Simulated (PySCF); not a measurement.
Geometry relaxation of CH7FOSi2 (part 1 of 2)

System: CH7FOSi2.
Method: PBE0-D3(BJ)/def2-SVP geometry optimisation, gas phase (PySCF 2.14.0).

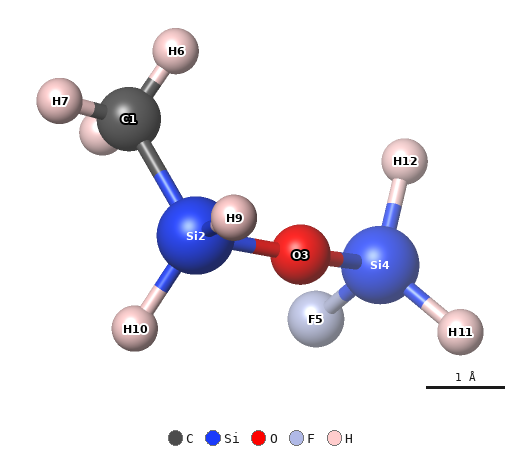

The input geometry (ball-and-stick view, seen at a tilt; atoms are numbered from 1 in the order of the input). Bond lengths as drawn: C–H 1.07 to 1.12 Å, C–Si 1.87 Å, F–Si 1.60 Å, H–Si 1.41 to 1.46 Å and O–Si 1.62 to 1.65 Å.

## Input
```
{"job": {"xc": "PBE0", "basis": "def2-SVP", "d3": "d3bj", "grid": 1, "shake": 0.01, "kind": "geom"}, "charge": 0, "multiplicity": 1}
C     -1.861900     0.167130     0.368190
Si    -0.663800    -0.781390    -0.711220
O      0.845700    -0.470650    -0.221270
Si     2.170510     0.363930     0.297310
F      2.161950     1.751880    -0.501580
H     -1.749600    -0.022590     1.417600
H     -2.898630    -0.053450     0.106310
H     -1.740700     1.270280     0.230930
H     -0.779650    -2.217540    -0.503010
H     -0.730560    -0.375040    -2.103190
H      3.309890    -0.375600    -0.094460
H      1.976490     0.714770     1.705350
```

The first line tells a small driver script what to run in PySCF; the rest is the geometry in Å.

Machine: 1 CPU thread, shared host.

Launch command:
```bash
OMP_NUM_THREADS=1 python <driver script> task.json out
```

## Log
```
step   0  E = -795.69104266  max force = 0.043119
step   1  E = -795.69944411  max force = 0.009740
step   2  E = -795.70029815  max force = 0.001603
step   3  E = -795.70034604  max force = 0.000837
step   4  E = -795.70036446  max force = 0.000657
step   5  E = -795.70038455  max force = 0.001006
step   6  E = -795.70041179  max force = 0.001364
step   7  E = -795.70045797  max force = 0.001451
step   8  E = -795.70050513  max force = 0.001274
step   9  E = -795.70053340  max force = 0.001707
step  10  E = -795.70063627  max force = 0.001481
step  11  E = -795.70066998  max force = 0.001437
step  12  E = -795.70071416  max force = 0.000604
step  13  E = -795.70049080  max force = 0.007138
step  14  E = -795.70087551  max force = 0.003435
step  15  E = -795.70095250  max force = 0.002312
step  16  E = -795.70083630  max force = 0.001419
step  17  E = -795.70098244  max force = 0.001114
step  18  E = -795.70102097  max force = 0.000403
step  19  E = -795.70102455  max force = 0.000136
optimisation converged
```

## Trajectory as extended XYZ (Å, eV, eV/Å), 20 frames, from step=0 to step=19
```
12
Properties=species:S:1:pos:R:3:forces:R:3 step=0 energy=-21651.85611
C    -1.8619    0.1671    0.3682   -0.1165   0.9562  -1.0871
Si   -0.6638   -0.7814   -0.7112   -0.7190   0.2745   0.7138
O     0.8457   -0.4707   -0.2213    2.0693   0.5079   0.7730
Si    2.1705    0.3639    0.2973   -2.2173  -0.0503  -0.2207
F     2.1620    1.7519   -0.5016    0.2409   0.7418  -0.3605
H    -1.7496   -0.0226    1.4176    0.2526  -0.3716   0.9705
H    -2.8986   -0.0534    0.1063   -0.3595  -0.1270  -0.1045
H    -1.7407    1.2703    0.2309    0.0502  -0.5079  -0.0327
H    -0.7796   -2.2175   -0.5030   -0.4280  -0.7597  -0.1530
H    -0.7306   -0.3750   -2.1032   -0.3479   0.0865  -0.8225
H     3.3099   -0.3756   -0.0945    1.3443  -0.7089  -0.1500
H     1.9765    0.7148    1.7053    0.2308  -0.0414   0.4738
12
Properties=species:S:1:pos:R:3:forces:R:3 step=1 energy=-21652.08473
C    -1.9013    0.2048    0.3328    0.0926  -0.0412   0.4047
Si   -0.6714   -0.8314   -0.6139   -0.0255   0.0814  -0.2294
O     0.8956   -0.5061   -0.1178   -0.5008  -0.0501  -0.1766
Si    2.1757    0.4280    0.2534    0.5002  -0.1757   0.1045
F     2.1755    1.8127   -0.5936   -0.1338  -0.1356   0.0509
H    -1.8172    0.0233    1.4219   -0.0202   0.0515  -0.1846
H    -2.9379   -0.0193    0.0370    0.0234  -0.0567  -0.0723
H    -1.7239    1.2751    0.1517    0.0178   0.0481  -0.0093
H    -0.9284   -2.2924   -0.4329    0.0989   0.0653   0.0933
H    -0.8213   -0.5207   -2.0733    0.1477  -0.0182   0.0760
H     3.4195   -0.3195   -0.0884   -0.0897   0.1070  -0.0663
H     2.1665    0.7698    1.6977   -0.1106   0.1242   0.0093
12
Properties=species:S:1:pos:R:3:forces:R:3 step=2 energy=-21652.10797
C    -1.8839    0.2161    0.3422    0.0077   0.0105   0.0791
Si   -0.6781   -0.8270   -0.6271    0.0454   0.0491  -0.0622
O     0.8821   -0.5253   -0.1211   -0.0506  -0.0450  -0.0197
Si    2.1676    0.4020    0.2599    0.0824  -0.0280   0.0752
F     2.1208    1.7767   -0.5964   -0.0114   0.0187  -0.0342
H    -1.8003    0.0264    1.4245    0.0083  -0.0113  -0.0394
H    -2.9197   -0.0028    0.0389   -0.0102   0.0012  -0.0209
H    -1.6965    1.2875    0.1678   -0.0058  -0.0093  -0.0107
H    -0.9252   -2.2841   -0.4318   -0.0174  -0.0037   0.0397
H    -0.7827   -0.5171   -2.0855    0.0115   0.0048   0.0165
H     3.4223   -0.3104   -0.0930   -0.0387   0.0091  -0.0174
H     2.1249    0.7826    1.6961   -0.0212   0.0039  -0.0060
12
Properties=species:S:1:pos:R:3:forces:R:3 step=3 energy=-21652.10927
C    -1.8807    0.2208    0.3428   -0.0103   0.0148  -0.0001
Si   -0.6780   -0.8213   -0.6310    0.0173   0.0128  -0.0131
O     0.8810   -0.5310   -0.1191    0.0022  -0.0431   0.0066
Si    2.1681    0.3942    0.2643    0.0026   0.0073   0.0131
F     2.1223    1.7613   -0.6055    0.0043   0.0172  -0.0093
H    -1.7978    0.0214    1.4221    0.0048  -0.0105   0.0000
H    -2.9164    0.0058    0.0345    0.0016   0.0059  -0.0045
H    -1.6906    1.2923    0.1743   -0.0064   0.0033   0.0000
H    -0.9370   -2.2761   -0.4297   -0.0115  -0.0013   0.0110
H    -0.7738   -0.5084   -2.0882   -0.0002   0.0038   0.0001
H     3.4189   -0.3217   -0.0865   -0.0015  -0.0070   0.0003
H     2.1153    0.7870    1.6967   -0.0029  -0.0032  -0.0041
12
Properties=species:S:1:pos:R:3:forces:R:3 step=4 energy=-21652.10977
C    -1.8783    0.2289    0.3408   -0.0026   0.0120  -0.0304
Si   -0.6784   -0.8166   -0.6339   -0.0135   0.0053   0.0097
O     0.8806   -0.5401   -0.1163    0.0310  -0.0338   0.0155
Si    2.1687    0.3843    0.2683   -0.0321   0.0246  -0.0203
F     2.1283    1.7470   -0.6101    0.0071  -0.0011   0.0071
H    -1.7985    0.0196    1.4182   -0.0014  -0.0025   0.0115
H    -2.9137    0.0202    0.0271    0.0024   0.0034   0.0022
H    -1.6839    1.3006    0.1796   -0.0014   0.0038   0.0062
H    -0.9529   -2.2687   -0.4301   -0.0016   0.0026  -0.0055
H    -0.7662   -0.5003   -2.0905   -0.0032   0.0000  -0.0057
H     3.4178   -0.3364   -0.0760    0.0093  -0.0099   0.0069
H     2.1080    0.7859    1.6975    0.0060  -0.0044   0.0028
12
Properties=species:S:1:pos:R:3:forces:R:3 step=5 energy=-21652.11032
C    -1.8728    0.2470    0.3346    0.0078  -0.0004  -0.0443
Si   -0.6803   -0.8099   -0.6383   -0.0455   0.0072   0.0243
O     0.8795   -0.5602   -0.1102    0.0517  -0.0215   0.0208
Si    2.1680    0.3641    0.2768   -0.0500   0.0355  -0.0446
F     2.1360    1.7214   -0.6117    0.0051  -0.0207   0.0217
H    -1.8020    0.0231    1.4097   -0.0090   0.0093   0.0158
H    -2.9080    0.0526    0.0110    0.0015   0.0010   0.0072
H    -1.6666    1.3183    0.1860    0.0073   0.0038   0.0080
H    -0.9828   -2.2567   -0.4345    0.0093   0.0039  -0.0202
H    -0.7530   -0.4882   -2.0943   -0.0051  -0.0045  -0.0087
H     3.4159   -0.3633   -0.0565    0.0147  -0.0087   0.0119
H     2.0975    0.7762    1.7022    0.0121  -0.0048   0.0081
12
Properties=species:S:1:pos:R:3:forces:R:3 step=6 energy=-21652.11106
C    -1.8597    0.2832    0.3204    0.0143  -0.0206  -0.0397
Si   -0.6846   -0.8005   -0.6455   -0.0702   0.0139   0.0298
O     0.8763   -0.6012   -0.0982    0.0586  -0.0087   0.0193
Si    2.1630    0.3251    0.2940   -0.0503   0.0370  -0.0523
F     2.1399    1.6772   -0.6037    0.0010  -0.0345   0.0293
H    -1.8096    0.0397    1.3926   -0.0147   0.0230   0.0140
H    -2.8946    0.1188   -0.0202    0.0001   0.0010   0.0098
H    -1.6258    1.3511    0.1912    0.0177   0.0025   0.0040
H    -1.0359   -2.2370   -0.4465    0.0195   0.0030  -0.0312
H    -0.7296   -0.4713   -2.1009   -0.0061  -0.0079  -0.0088
H     3.4116   -0.4082   -0.0241    0.0151  -0.0038   0.0136
H     2.0803    0.7476    1.7155    0.0149  -0.0049   0.0122
12
Properties=species:S:1:pos:R:3:forces:R:3 step=7 energy=-21652.11232
C    -1.8315    0.3458    0.2945    0.0086  -0.0424  -0.0138
Si   -0.6925   -0.7886   -0.6568   -0.0746   0.0183   0.0234
O     0.8673   -0.6740   -0.0782    0.0414   0.0044   0.0072
Si    2.1482    0.2579    0.3249   -0.0279   0.0225  -0.0332
F     2.1291    1.6084   -0.5760   -0.0032  -0.0356   0.0253
H    -1.8201    0.0817    1.3634   -0.0132   0.0345   0.0062
H    -2.8649    0.2369   -0.0722   -0.0006   0.0048   0.0086
H    -1.5436    1.4030    0.1905    0.0272   0.0007  -0.0061
H    -1.1214   -2.2055   -0.4713    0.0242   0.0005  -0.0339
H    -0.6922   -0.4508   -2.1111   -0.0055  -0.0072  -0.0057
H     3.4011   -0.4751    0.0227    0.0107   0.0035   0.0099
H     2.0519    0.6847    1.7443    0.0129  -0.0041   0.0122
12
Properties=species:S:1:pos:R:3:forces:R:3 step=8 energy=-21652.11360
C    -1.7496    0.4836    0.2387   -0.0240  -0.0520   0.0343
Si   -0.7109   -0.7655   -0.6825   -0.0655  -0.0001   0.0000
O     0.8303   -0.8387   -0.0383    0.0251   0.0564  -0.0150
Si    2.0956    0.1068    0.3938    0.0302  -0.0318   0.0329
F     2.0713    1.4636   -0.4976   -0.0120  -0.0183   0.0016
H    -1.8270    0.1981    1.3001   -0.0026   0.0393  -0.0088
H    -2.7688    0.5066   -0.1793   -0.0007   0.0145   0.0017
H    -1.3334    1.5007    0.1795    0.0368  -0.0058  -0.0250
H    -1.3024   -2.1262   -0.5348    0.0174  -0.0048  -0.0256
H    -0.6124   -0.4181   -2.1313   -0.0052  -0.0031   0.0008
H     3.3622   -0.6114    0.1119   -0.0009   0.0109  -0.0023
H     1.9764    0.5249    1.8146    0.0015  -0.0052   0.0053
12
Properties=species:S:1:pos:R:3:forces:R:3 step=9 energy=-21652.11437
C    -1.6990    0.5533    0.2088   -0.0304  -0.0355   0.0510
Si   -0.7237   -0.7575   -0.6949   -0.0284  -0.0220  -0.0087
O     0.8035   -0.9184   -0.0250    0.0006   0.0878  -0.0295
Si    2.0609    0.0294    0.4306    0.0437  -0.0691   0.0640
F     2.0200    1.4039   -0.4329   -0.0085   0.0056  -0.0174
H    -1.8161    0.2797    1.2697    0.0037   0.0267  -0.0150
H    -2.7062    0.6462   -0.2280    0.0019   0.0143  -0.0040
H    -1.2110    1.5387    0.1555    0.0281  -0.0073  -0.0284
H    -1.3877   -2.0856   -0.5653    0.0050  -0.0044  -0.0069
H    -0.5846   -0.4142   -2.1416   -0.0003  -0.0005   0.0040
H     3.3366   -0.6684    0.1376   -0.0095   0.0103  -0.0092
H     1.9386    0.4173    1.8600   -0.0059  -0.0058   0.0001
12
Properties=species:S:1:pos:R:3:forces:R:3 step=10 energy=-21652.11717
C    -1.6802    0.5814    0.1908   -0.0164   0.0060   0.0431
Si   -0.7401   -0.7648   -0.6962    0.0753  -0.0416  -0.0007
O     0.7932   -0.9323   -0.0340   -0.0634   0.0721  -0.0492
Si    2.0507    0.0016    0.4487    0.0132  -0.0762   0.0540
F     1.9789    1.4145   -0.3480    0.0020   0.0433  -0.0285
H    -1.7919    0.3533    1.2625    0.0114  -0.0086  -0.0134
H    -2.6883    0.6995   -0.2373    0.0055   0.0060  -0.0100
H    -1.1533    1.5439    0.0957    0.0007   0.0007  -0.0122
H    -1.4080   -2.0899   -0.5601   -0.0148   0.0020   0.0271
H    -0.6108   -0.4370   -2.1477    0.0119   0.0022   0.0071
H     3.3312   -0.6625    0.1026   -0.0156  -0.0003  -0.0126
H     1.9500    0.3167    1.8978   -0.0098  -0.0057  -0.0048
12
Properties=species:S:1:pos:R:3:forces:R:3 step=11 energy=-21652.11809
C    -1.6986    0.5607    0.1967   -0.0061   0.0235   0.0076
Si   -0.7426   -0.7746   -0.6889    0.0739  -0.0314   0.0070
O     0.8021   -0.8927   -0.0485   -0.0518   0.0277  -0.0400
Si    2.0658    0.0288    0.4366   -0.0013  -0.0342   0.0261
F     1.9846    1.4598   -0.3276    0.0011   0.0256  -0.0107
H    -1.7825    0.3524    1.2745    0.0093  -0.0175  -0.0034
H    -2.7166    0.6522   -0.2139    0.0028   0.0033  -0.0038
H    -1.1911    1.5302    0.0704   -0.0082   0.0041   0.0028
H    -1.3730   -2.1156   -0.5290   -0.0169   0.0050   0.0249
H    -0.6415   -0.4586   -2.1451    0.0074  -0.0001   0.0028
H     3.3404   -0.6266    0.0554   -0.0061  -0.0034  -0.0087
H     1.9843    0.3086    1.8940   -0.0042  -0.0026  -0.0046
```

Timing: the PBE0-D3(BJ)/def2-SVP geometry optimisation behind this (12 atoms in its input) needed 1.7 min of wall time on one thread of Arm Neoverse V1, with a peak memory of 0.46 GiB. The machine was shared with other jobs, which can slow a run.
